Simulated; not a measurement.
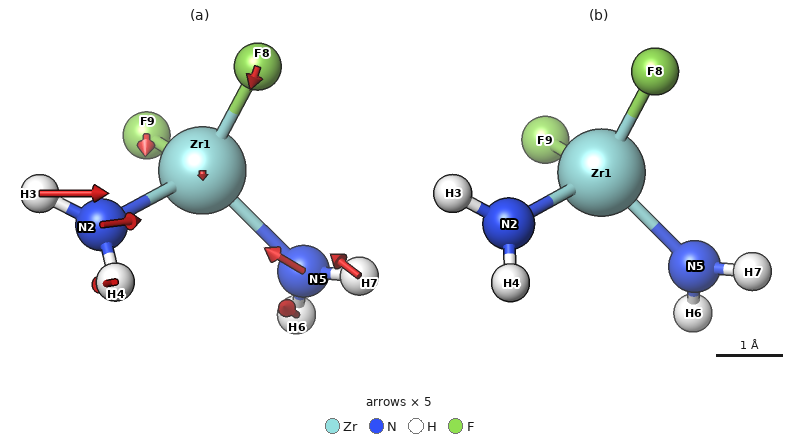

The structure of ZrN2H4F2 before (left) and after (right) a relaxation, at one scale. The red arrows give the displacements, magnified 5 times.

Style: ball-and-stick. Shown at a tilt.

The run prepares the start of a later molecular dynamics calculation, from a guessed geometry.

The calculation used RHF/def2-SVP.

Input
```yaml
crystal:
  periodic: [false, false, false]
  atoms:
    - { symbol: Zr, position_ang: [0.0, 0.0, 0.0] }
    - { symbol: "N", position_ang: [0.0, 0.0, 2.21] }
    - { symbol: H, position_ang: [-0.877, -0.2713, 2.74] }
    - { symbol: H, position_ang: [0.877, 0.2713, 2.74] }
    - { symbol: "N", position_ang: [2.084, 0.0, -0.7359] }
    - { symbol: H, position_ang: [2.5823, -0.918, -0.9166] }
    - { symbol: H, position_ang: [2.5853, 0.918, -0.9082] }
    - { symbol: F, position_ang: [-0.9326, 1.6157, -0.6593] }
    - { symbol: F, position_ang: [-0.9326, -1.6157, -0.6593] }
basis:
  gaussian: { orbitals: def2-SVP }
hamiltonian:
  xc: hf
relax:
  f_tol: 0.02
  max_steps: 40
```

Command:
```bash
dft run input.yaml --threads 1 --pin off --max-ram 2048MiB --backend cpu --events-out ev --progress --plain --runs-dir out
```

### Describe what moved and what it gained.

The largest moves after the best rigid fit, 0.23 Å, are those of H3 and H4. Largest moves by element: H 0.23 Å, N 0.16 Å, F 0.09 Å, Zr 0.03 Å. Some distances before and after: Zr1–N2 2.210 → 2.041 Å, N2–H3 1.060 → 1.007 Å, Zr1–F8 1.979 → 1.925 Å. Bond angles that change, for instance: H6–N5–H7 120.0° → 108.0°, Zr1–N2–H4 120.0° → 126.7°, Zr1–N5–H6 120.0° → 125.9°. After 5 accepted moves (6 points after the start) the energy has fallen by 110.7 kJ/mol. Largest force component: 2.5 eV/Å at the start, 0.0094 eV/Å at the end. The line search rejected the trial step at point 4 of the run, counted from 0. The run took 28 s on 1 thread of Arm Neoverse V1, with other jobs on the host, peak memory 0.21 GiB.

Limits of the set-up: Hartree-Fock leaves out electron correlation.
